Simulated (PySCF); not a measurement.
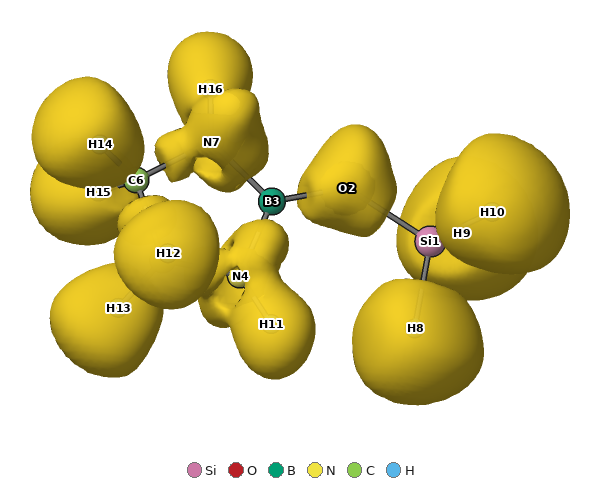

C2H9BN2OSi (SMILES [SiH3]OB1NCCN1). Isosurface of the electron localisation function at 0.75 (yellow), seen at a tilt. Core shells and regions of very low density are left out.

Geometry: PBE0-D3(BJ)/def2-SVP.

Theory: PySCF 2.14.0, PBE0/def2-SVPD, SCF density, gas phase.

```yaml
atoms:
  - { symbol: Si, position_ang: [2.9961, -0.2364, 0.2014] }
  - { symbol: O, position_ang: [1.5887, 0.1396, 0.9904] }
  - { symbol: B, position_ang: [0.2546, 0.1124, 0.6701] }
  - { symbol: N, position_ang: [-0.3327, -0.1790, -0.5996] }
  - { symbol: C, position_ang: [-1.7684, -0.2900, -0.4361] }
  - { symbol: C, position_ang: [-2.0458, 0.4941, 0.8580] }
  - { symbol: N, position_ang: [-0.7988, 0.3922, 1.5862] }
  - { symbol: H, position_ang: [2.7535, -0.4430, -1.2619] }
  - { symbol: H, position_ang: [3.9656, 0.8815, 0.3806] }
  - { symbol: H, position_ang: [3.5760, -1.4866, 0.7737] }
  - { symbol: H, position_ang: [0.1059, -0.6672, -1.3667] }
  - { symbol: H, position_ang: [-2.0892, -1.3444, -0.3146] }
  - { symbol: H, position_ang: [-2.3336, 0.1265, -1.2868] }
  - { symbol: H, position_ang: [-2.9045, 0.0705, 1.4058] }
  - { symbol: H, position_ang: [-2.2997, 1.5461, 0.6157] }
  - { symbol: H, position_ang: [-0.6971, 0.8817, 2.4628] }
```

Describe the localisation domains.

The surface consists of one region between bonded C–C atoms (shared pairs), seven regions around hydrogen nuclei, one region on O in which the atom's valence shell and bonds are merged and two joined regions spread over several atoms (H, N), in which their bonds and any lone pairs are merged.

Values along some short contacts:
B–O (1.37 Å): the ELF peaks at about 0.90 between the atoms, as expected for a polar covalent bond. B–N (1.42 Å): the ELF peaks at about 0.95 between the atoms (a short, strongly polar bond).

Timing: the TDDFT PBE0/def2-SVPD run behind this (16 atoms in its input) took 2.9 min on one thread of Intel Xeon at 2.5 GHz, with a peak memory of 0.9 GiB. The host was shared with other jobs, which can slow a run.
